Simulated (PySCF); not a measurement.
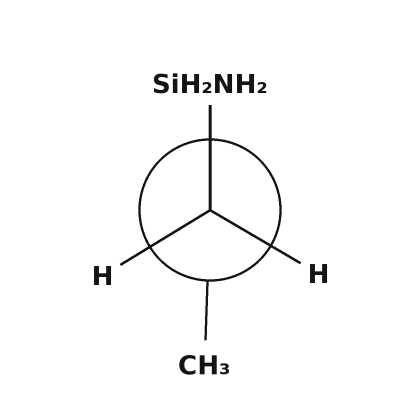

A Newman projection along the Si–S bond, silicon in front; angles are drawn as computed, but eclipsed bonds slightly apart. The computed structure is the end point of a PBE0-D3(BJ)/def2-SVP optimisation. No frequency run is at hand to confirm it as a minimum.

### Which molecule is it?

CH9NSSi2, CS[SiH2][SiH2]N

### What is the torsion angle from the front SiH2NH2 to the back CH3? The sign is positive where the front bond must turn clockwise to cover the back bond.

−178°, antiperiplanar (anti).

Time and hardware: the PBE0-D3(BJ)/def2-SVP geometry optimisation behind this (14 atoms in its input) took 46 s (wall time) on one thread of Arm Neoverse V2, with a peak memory of 0.52 GiB. The host was shared, so the time is rough.
